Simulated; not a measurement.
Molecular dynamics of SiNH₂F₃ (part 1 of 4)

System: SiNH₂F₃.
Method: RKS PBE-D4/def2-SVP.

It belongs to a series of runs on one base structure; here: dynamics from the start. Figures and captions count atoms from 1; the log counts them from 0 in places.

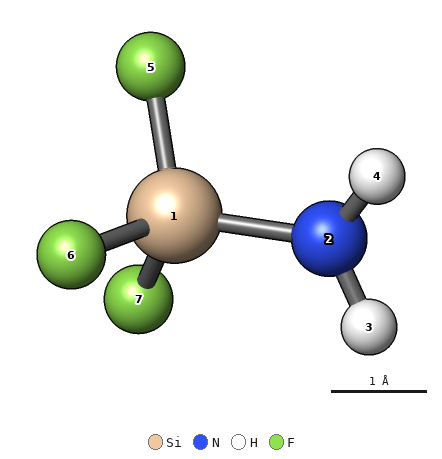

Figure 1. The starting structure (ball-and-stick view, seen at a tilt; atoms are numbered from 1 in the order of the input). Bond lengths as drawn: F–Si 1.62 Å, H–N 1.02 Å and N–Si 1.69 Å.

## Results in brief

```tsv
quantity	value
outcome	finished
mean temperature over the second half	990 K
trajectory	150 steps, 75 fs
ensemble	nve
temperature in the input	2000.0 K
time step	0.5 fs
potential energy (last step)	−17532.6724 eV
mean-field energy (last step)	−17532.5464 eV
largest force (length of the vector) (last step)	3.079 eV/Å
hardware	1 thread of Arm Neoverse V1, 24 GiB of memory available, shared host
wall time	5.3 min
peak memory	0.11 GiB
```

## Remarks

So short a trajectory is not equilibrated.

## Input
```yaml
crystal:
  periodic: [false, false, false]
  atoms:
    - { symbol: Si, position_ang: [0.002192, -0.007282, 0.080934] }
    - { symbol: "N", position_ang: [0.052146, -0.104555, 1.77209] }
    - { symbol: H, position_ang: [-0.776149, -0.34246, 2.318621] }
    - { symbol: H, position_ang: [0.744877, 0.414095, 2.313033] }
    - { symbol: F, position_ang: [1.50977, -0.015199, -0.499105] }
    - { symbol: F, position_ang: [-0.698834, 1.313637, -0.544985] }
    - { symbol: F, position_ang: [-0.832401, -1.258236, -0.509087] }
basis:
  gaussian: { orbitals: def2-SVP }
hamiltonian:
  xc: pbe
  dispersion: d4
md:
  timestep: 0.5
  n_steps: 150
  ensemble: nve
  temperature: 2000.0
  initial_velocities: maxwell_boltzmann
  seed: 975639
  masses: [{ species: H, mass: 10.0 }]
```

Launch command:
```bash
dft run input.yaml --threads 1 --pin off --max-ram 2048MiB --backend cpu --events-out ev --progress --plain --runs-dir out
```

## Log
```
Engine: dft, aarch64-unknown-linux-gnu
Functional definition: PBE
  parameter kappa = 0.804
  parameter beta = 0.06672455060314922
  exchange = pbe_x(kappa = kappa, mu = beta*pi^2/3)
  correlation = pbe_c(beta = beta)
928 factors; their error is unknown
mean field evaluation 1: about -17523.3038 eV, gradient 7.5e1 eV
mean field evaluation 2: about -17503.0094 eV, gradient 1.2e2 eV
mean field evaluation 4: about -17533.0486 eV, gradient 6.4e0 eV
mean field evaluation 8: about -17533.1192 eV, gradient 1.4e-1 eV
mean field evaluation 16: about -17533.0512 eV, gradient 2.0e-4 eV
mean field -17533.05115593 eV, -644.3277456515 hartree, gradient 1.3e-5 eV, S^2 0.000000; 0 other end points of the search recorded, 0 dependent functions left out
the calculation of the forces begins
reference -17533.05118279 eV, -644.3277466387 hartree; 25, 25 occupied and 59, 59 virtual orbitals, 928 factors
md step     0: t =     0.00 fs  T =  2000.0 K  F+E_penalty+E_count = -17533.17822746 eV  E_kin = 1.292600 eV  conserved = -17531.88562747 eV  (26 SCF iters)
these checks for a lower state are left out or cut short: starts, cluster_reference, orbital_swaps, neighbouring_geometries, increment
928 factors; their error is unknown
mean field -17533.04022552 eV, -644.3273439665 hartree, gradient 1.6e-5 eV, S^2 0.000000; 0 other end points of the search recorded, 0 dependent functions left out
the calculation of the forces begins
reference -17533.04025244 eV, -644.3273449557 hartree; 25, 25 occupied and 59, 59 virtual orbitals, 928 factors
md step     1: t =     0.50 fs  T =  1983.3 K  F+E_penalty+E_count = -17533.16734696 eV  E_kin = 1.281790 eV  conserved = -17531.88555698 eV  (28 SCF iters)
[... from here on the SCF iterations and repeated set-up lines of each step are left out, up to the last step ...]
md step     2: t =     1.00 fs  T =  1934.6 K  F+E_penalty+E_count = -17533.13573533 eV  E_kin = 1.250317 eV  conserved = -17531.88541858 eV  (28 SCF iters)
md step     3: t =     1.50 fs  T =  1857.1 K  F+E_penalty+E_count = -17533.08549503 eV  E_kin = 1.200271 eV  conserved = -17531.88522367 eV  (28 SCF iters)
md step     4: t =     2.00 fs  T =  1755.7 K  F+E_penalty+E_count = -17533.01966502 eV  E_kin = 1.134681 eV  conserved = -17531.88498368 eV  (28 SCF iters)
md step     5: t =     2.50 fs  T =  1636.0 K  F+E_penalty+E_count = -17532.94202720 eV  E_kin = 1.057316 eV  conserved = -17531.88471162 eV  (28 SCF iters)
md step     6: t =     3.00 fs  T =  1504.7 K  F+E_penalty+E_count = -17532.85689057 eV  E_kin = 0.972468 eV  conserved = -17531.88442232 eV  (28 SCF iters)
md step     7: t =     3.50 fs  T =  1368.9 K  F+E_penalty+E_count = -17532.76885438 eV  E_kin = 0.884724 eV  conserved = -17531.88413078 eV  (28 SCF iters)
md step     8: t =     4.00 fs  T =  1235.8 K  F+E_penalty+E_count = -17532.68255796 eV  E_kin = 0.798705 eV  conserved = -17531.88385313 eV  (28 SCF iters)
md step     9: t =     4.50 fs  T =  1112.2 K  F+E_penalty+E_count = -17532.60241903 eV  E_kin = 0.718813 eV  conserved = -17531.88360575 eV  (28 SCF iters)
md step    10: t =     5.00 fs  T =  1004.1 K  F+E_penalty+E_count = -17532.53237333 eV  E_kin = 0.648970 eV  conserved = -17531.88340380 eV  (28 SCF iters)
md step    11: t =     5.50 fs  T =   916.6 K  F+E_penalty+E_count = -17532.47563354 eV  E_kin = 0.592374 eV  conserved = -17531.88325964 eV  (28 SCF iters)
md step    12: t =     6.00 fs  T =   853.0 K  F+E_penalty+E_count = -17532.43448933 eV  E_kin = 0.551307 eV  conserved = -17531.88318226 eV  (28 SCF iters)
md step    13: t =     6.50 fs  T =   815.4 K  F+E_penalty+E_count = -17532.41016764 eV  E_kin = 0.526992 eV  conserved = -17531.88317551 eV  (28 SCF iters)
md step    14: t =     7.00 fs  T =   803.9 K  F+E_penalty+E_count = -17532.40277192 eV  E_kin = 0.519534 eV  conserved = -17531.88323774 eV  (28 SCF iters)
md step    15: t =     7.50 fs  T =   816.9 K  F+E_penalty+E_count = -17532.41130765 eV  E_kin = 0.527946 eV  conserved = -17531.88336192 eV  (28 SCF iters)
md step    16: t =     8.00 fs  T =   851.4 K  F+E_penalty+E_count = -17532.43379204 eV  E_kin = 0.550255 eV  conserved = -17531.88353668 eV  (28 SCF iters)
md step    17: t =     8.50 fs  T =   903.1 K  F+E_penalty+E_count = -17532.46743397 eV  E_kin = 0.583687 eV  conserved = -17531.88374673 eV  (28 SCF iters)
md step    18: t =     9.00 fs  T =   966.9 K  F+E_penalty+E_count = -17532.50886709 eV  E_kin = 0.624891 eV  conserved = -17531.88397599 eV  (27 SCF iters)
md step    19: t =     9.50 fs  T =  1037.0 K  F+E_penalty+E_count = -17532.55440664 eV  E_kin = 0.670199 eV  conserved = -17531.88420784 eV  (28 SCF iters)
md step    20: t =    10.00 fs  T =  1107.7 K  F+E_penalty+E_count = -17532.60031070 eV  E_kin = 0.715884 eV  conserved = -17531.88442699 eV  (27 SCF iters)
md step    21: t =    10.50 fs  T =  1173.5 K  F+E_penalty+E_count = -17532.64302381 eV  E_kin = 0.758404 eV  conserved = -17531.88462030 eV  (27 SCF iters)
md step    22: t =    11.00 fs  T =  1229.5 K  F+E_penalty+E_count = -17532.67938915 eV  E_kin = 0.794612 eV  conserved = -17531.88477717 eV  (28 SCF iters)
md step    23: t =    11.50 fs  T =  1271.7 K  F+E_penalty+E_count = -17532.70682095 eV  E_kin = 0.821931 eV  conserved = -17531.88488967 eV  (28 SCF iters)
md step    24: t =    12.00 fs  T =  1297.4 K  F+E_penalty+E_count = -17532.72343347 eV  E_kin = 0.838481 eV  conserved = -17531.88495268 eV  (28 SCF iters)
md step    25: t =    12.50 fs  T =  1304.6 K  F+E_penalty+E_count = -17532.72812538 eV  E_kin = 0.843161 eV  conserved = -17531.88496395 eV  (28 SCF iters)
md step    26: t =    13.00 fs  T =  1293.0 K  F+E_penalty+E_count = -17532.72061974 eV  E_kin = 0.835696 eV  conserved = -17531.88492347 eV  (28 SCF iters)
md step    27: t =    13.50 fs  T =  1263.5 K  F+E_penalty+E_count = -17532.70146250 eV  E_kin = 0.816628 eV  conserved = -17531.88483464 eV  (28 SCF iters)
md step    28: t =    14.00 fs  T =  1218.1 K  F+E_penalty+E_count = -17532.67197465 eV  E_kin = 0.787272 eV  conserved = -17531.88470299 eV  (28 SCF iters)
md step    29: t =    14.50 fs  T =  1159.9 K  F+E_penalty+E_count = -17532.63416133 eV  E_kin = 0.749624 eV  conserved = -17531.88453737 eV  (28 SCF iters)
md step    30: t =    15.00 fs  T =  1092.7 K  F+E_penalty+E_count = -17532.59057259 eV  E_kin = 0.706223 eV  conserved = -17531.88434963 eV  (28 SCF iters)
md step    31: t =    15.50 fs  T =  1021.1 K  F+E_penalty+E_count = -17532.54411834 eV  E_kin = 0.659965 eV  conserved = -17531.88415357 eV  (28 SCF iters)
md step    32: t =    16.00 fs  T =   949.8 K  F+E_penalty+E_count = -17532.49784603 eV  E_kin = 0.613881 eV  conserved = -17531.88396509 eV  (28 SCF iters)
md step    33: t =    16.50 fs  T =   883.3 K  F+E_penalty+E_count = -17532.45469309 eV  E_kin = 0.570893 eV  conserved = -17531.88380006 eV  (28 SCF iters)
md step    34: t =    17.00 fs  T =   825.6 K  F+E_penalty+E_count = -17532.41723918 eV  E_kin = 0.533567 eV  conserved = -17531.88367248 eV  (28 SCF iters)
md step    35: t =    17.50 fs  T =   779.7 K  F+E_penalty+E_count = -17532.38748707 eV  E_kin = 0.503895 eV  conserved = -17531.88359247 eV  (28 SCF iters)
md step    36: t =    18.00 fs  T =   747.5 K  F+E_penalty+E_count = -17532.36670126 eV  E_kin = 0.483136 eV  conserved = -17531.88356505 eV  (28 SCF iters)
md step    37: t =    18.50 fs  T =   729.9 K  F+E_penalty+E_count = -17532.35532722 eV  E_kin = 0.471737 eV  conserved = -17531.88358985 eV  (28 SCF iters)
md step    38: t =    19.00 fs  T =   726.2 K  F+E_penalty+E_count = -17532.35299901 eV  E_kin = 0.469339 eV  conserved = -17531.88365992 eV  (27 SCF iters)
md step    39: t =    19.50 fs  T =   734.8 K  F+E_penalty+E_count = -17532.35863524 eV  E_kin = 0.474871 eV  conserved = -17531.88376452 eV  (28 SCF iters)
md step    40: t =    20.00 fs  T =   753.1 K  F+E_penalty+E_count = -17532.37059966 eV  E_kin = 0.486709 eV  conserved = -17531.88389063 eV  (28 SCF iters)
md step    41: t =    20.50 fs  T =   778.1 K  F+E_penalty+E_count = -17532.38690048 eV  E_kin = 0.502876 eV  conserved = -17531.88402475 eV  (28 SCF iters)
md step    42: t =    21.00 fs  T =   806.5 K  F+E_penalty+E_count = -17532.40540006 eV  E_kin = 0.521244 eV  conserved = -17531.88415563 eV  (28 SCF iters)
md step    43: t =    21.50 fs  T =   835.1 K  F+E_penalty+E_count = -17532.42400489 eV  E_kin = 0.539732 eV  conserved = -17531.88427257 eV  (28 SCF iters)
md step    44: t =    22.00 fs  T =   861.0 K  F+E_penalty+E_count = -17532.44082705 eV  E_kin = 0.556459 eV  conserved = -17531.88436792 eV  (28 SCF iters)
md step    45: t =    22.50 fs  T =   881.7 K  F+E_penalty+E_count = -17532.45430254 eV  E_kin = 0.569865 eV  conserved = -17531.88443802 eV  (28 SCF iters)
md step    46: t =    23.00 fs  T =   895.5 K  F+E_penalty+E_count = -17532.46326312 eV  E_kin = 0.578782 eV  conserved = -17531.88448066 eV  (28 SCF iters)
md step    47: t =    23.50 fs  T =   901.2 K  F+E_penalty+E_count = -17532.46697171 eV  E_kin = 0.582476 eV  conserved = -17531.88449594 eV  (28 SCF iters)
md step    48: t =    24.00 fs  T =   898.4 K  F+E_penalty+E_count = -17532.46512241 eV  E_kin = 0.580637 eV  conserved = -17531.88448583 eV  (28 SCF iters)
md step    49: t =    24.50 fs  T =   887.1 K  F+E_penalty+E_count = -17532.45781328 eV  E_kin = 0.573360 eV  conserved = -17531.88445368 eV  (28 SCF iters)
md step    50: t =    25.00 fs  T =   868.2 K  F+E_penalty+E_count = -17532.44549820 eV  E_kin = 0.561095 eV  conserved = -17531.88440334 eV  (28 SCF iters)
md step    51: t =    25.50 fs  T =   842.6 K  F+E_penalty+E_count = -17532.42892595 eV  E_kin = 0.544587 eV  conserved = -17531.88433938 eV  (28 SCF iters)
md step    52: t =    26.00 fs  T =   812.0 K  F+E_penalty+E_count = -17532.40907042 eV  E_kin = 0.524804 eV  conserved = -17531.88426639 eV  (28 SCF iters)
md step    53: t =    26.50 fs  T =   778.1 K  F+E_penalty+E_count = -17532.38705900 eV  E_kin = 0.502870 eV  conserved = -17531.88418872 eV  (28 SCF iters)
md step    54: t =    27.00 fs  T =   742.7 K  F+E_penalty+E_count = -17532.36410382 eV  E_kin = 0.479994 eV  conserved = -17531.88411020 eV  (28 SCF iters)
md step    55: t =    27.50 fs  T =   707.7 K  F+E_penalty+E_count = -17532.34144018 eV  E_kin = 0.457406 eV  conserved = -17531.88403437 eV  (28 SCF iters)
md step    56: t =    28.00 fs  T =   675.1 K  F+E_penalty+E_count = -17532.32027298 eV  E_kin = 0.436310 eV  conserved = -17531.88396333 eV  (28 SCF iters)
md step    57: t =    28.50 fs  T =   646.5 K  F+E_penalty+E_count = -17532.30173628 eV  E_kin = 0.417837 eV  conserved = -17531.88389898 eV  (29 SCF iters)
md step    58: t =    29.00 fs  T =   623.6 K  F+E_penalty+E_count = -17532.28686149 eV  E_kin = 0.403019 eV  conserved = -17531.88384272 eV  (27 SCF iters)
md step    59: t =    29.50 fs  T =   607.7 K  F+E_penalty+E_count = -17532.27655484 eV  E_kin = 0.392760 eV  conserved = -17531.88379528 eV  (29 SCF iters)
md step    60: t =    30.00 fs  T =   600.1 K  F+E_penalty+E_count = -17532.27158193 eV  E_kin = 0.387825 eV  conserved = -17531.88375724 eV  (29 SCF iters)
md step    61: t =    30.50 fs  T =   601.6 K  F+E_penalty+E_count = -17532.27255554 eV  E_kin = 0.388826 eV  conserved = -17531.88372916 eV  (29 SCF iters)
md step    62: t =    31.00 fs  T =   613.0 K  F+E_penalty+E_count = -17532.27992414 eV  E_kin = 0.396212 eV  conserved = -17531.88371187 eV  (29 SCF iters)
md step    63: t =    31.50 fs  T =   634.8 K  F+E_penalty+E_count = -17532.29395825 eV  E_kin = 0.410252 eV  conserved = -17531.88370636 eV  (29 SCF iters)
md step    64: t =    32.00 fs  T =   666.9 K  F+E_penalty+E_count = -17532.31473382 eV  E_kin = 0.431020 eV  conserved = -17531.88371395 eV  (29 SCF iters)
md step    65: t =    32.50 fs  T =   709.2 K  F+E_penalty+E_count = -17532.34211143 eV  E_kin = 0.458375 eV  conserved = -17531.88373622 eV  (30 SCF iters)
md step    66: t =    33.00 fs  T =   761.2 K  F+E_penalty+E_count = -17532.37571260 eV  E_kin = 0.491938 eV  conserved = -17531.88377496 eV  (30 SCF iters)
md step    67: t =    33.50 fs  T =   821.7 K  F+E_penalty+E_count = -17532.41489443 eV  E_kin = 0.531063 eV  conserved = -17531.88383189 eV  (29 SCF iters)
md step    68: t =    34.00 fs  T =   889.4 K  F+E_penalty+E_count = -17532.45872596 eV  E_kin = 0.574817 eV  conserved = -17531.88390861 eV  (29 SCF iters)
md step    69: t =    34.50 fs  T =   962.3 K  F+E_penalty+E_count = -17532.50596897 eV  E_kin = 0.621963 eV  conserved = -17531.88400612 eV  (29 SCF iters)
md step    70: t =    35.00 fs  T =  1038.1 K  F+E_penalty+E_count = -17532.55506873 eV  E_kin = 0.670944 eV  conserved = -17531.88412509 eV  (28 SCF iters)
md step    71: t =    35.50 fs  T =  1113.9 K  F+E_penalty+E_count = -17532.60415661 eV  E_kin = 0.719893 eV  conserved = -17531.88426409 eV  (28 SCF iters)
md step    72: t =    36.00 fs  T =  1186.2 K  F+E_penalty+E_count = -17532.65107371 eV  E_kin = 0.766654 eV  conserved = -17531.88441931 eV  (28 SCF iters)
md step    73: t =    36.50 fs  T =  1251.5 K  F+E_penalty+E_count = -17532.69342405 eV  E_kin = 0.808836 eV  conserved = -17531.88458839 eV  (28 SCF iters)
md step    74: t =    37.00 fs  T =  1305.7 K  F+E_penalty+E_count = -17532.72864886 eV  E_kin = 0.843886 eV  conserved = -17531.88476325 eV  (28 SCF iters)
md step    75: t =    37.50 fs  T =  1344.9 K  F+E_penalty+E_count = -17532.75415029 eV  E_kin = 0.869216 eV  conserved = -17531.88493409 eV  (28 SCF iters)
md step    76: t =    38.00 fs  T =  1365.3 K  F+E_penalty+E_count = -17532.76745296 eV  E_kin = 0.882365 eV  conserved = -17531.88508819 eV  (27 SCF iters)
md step    77: t =    38.50 fs  T =  1363.5 K  F+E_penalty+E_count = -17532.76641018 eV  E_kin = 0.881201 eV  conserved = -17531.88520901 eV  (27 SCF iters)
md step    78: t =    39.00 fs  T =  1337.1 K  F+E_penalty+E_count = -17532.74945340 eV  E_kin = 0.864174 eV  conserved = -17531.88527922 eV  (28 SCF iters)
md step    79: t =    39.50 fs  T =  1285.1 K  F+E_penalty+E_count = -17532.71586295 eV  E_kin = 0.830582 eV  conserved = -17531.88528096 eV  (28 SCF iters)
md step    80: t =    40.00 fs  T =  1208.2 K  F+E_penalty+E_count = -17532.66603558 eV  E_kin = 0.780837 eV  conserved = -17531.88519823 eV  (28 SCF iters)
md step    81: t =    40.50 fs  T =  1108.9 K  F+E_penalty+E_count = -17532.60170593 eV  E_kin = 0.716684 eV  conserved = -17531.88502243 eV  (28 SCF iters)
md step    82: t =    41.00 fs  T =   992.3 K  F+E_penalty+E_count = -17532.52605998 eV  E_kin = 0.641305 eV  conserved = -17531.88475480 eV  (28 SCF iters)
md step    83: t =    41.50 fs  T =   865.4 K  F+E_penalty+E_count = -17532.44368666 eV  E_kin = 0.559276 eV  conserved = -17531.88441055 eV  (28 SCF iters)
md step    84: t =    42.00 fs  T =   737.0 K  F+E_penalty+E_count = -17532.36031838 eV  E_kin = 0.476299 eV  conserved = -17531.88401962 eV  (28 SCF iters)
md step    85: t =    42.50 fs  T =   616.9 K  F+E_penalty+E_count = -17532.28234878 eV  E_kin = 0.398724 eV  conserved = -17531.88362446 eV  (28 SCF iters)
md step    86: t =    43.00 fs  T =   515.1 K  F+E_penalty+E_count = -17532.21616419 eV  E_kin = 0.332890 eV  conserved = -17531.88327431 eV  (28 SCF iters)
md step    87: t =    43.50 fs  T =   440.0 K  F+E_penalty+E_count = -17532.16737791 eV  E_kin = 0.284361 eV  conserved = -17531.88301684 eV  (28 SCF iters)
md step    88: t =    44.00 fs  T =   398.0 K  F+E_penalty+E_count = -17532.14009634 eV  E_kin = 0.257208 eV  conserved = -17531.88288872 eV  (28 SCF iters)
md step    89: t =    44.50 fs  T =   392.2 K  F+E_penalty+E_count = -17532.13635676 eV  E_kin = 0.253448 eV  conserved = -17531.88290832 eV  (28 SCF iters)
md step    90: t =    45.00 fs  T =   422.1 K  F+E_penalty+E_count = -17532.15584824 eV  E_kin = 0.272777 eV  conserved = -17531.88307155 eV  (28 SCF iters)
md step    91: t =    45.50 fs  T =   483.7 K  F+E_penalty+E_count = -17532.19597363 eV  E_kin = 0.312620 eV  conserved = -17531.88335362 eV  (28 SCF iters)
```
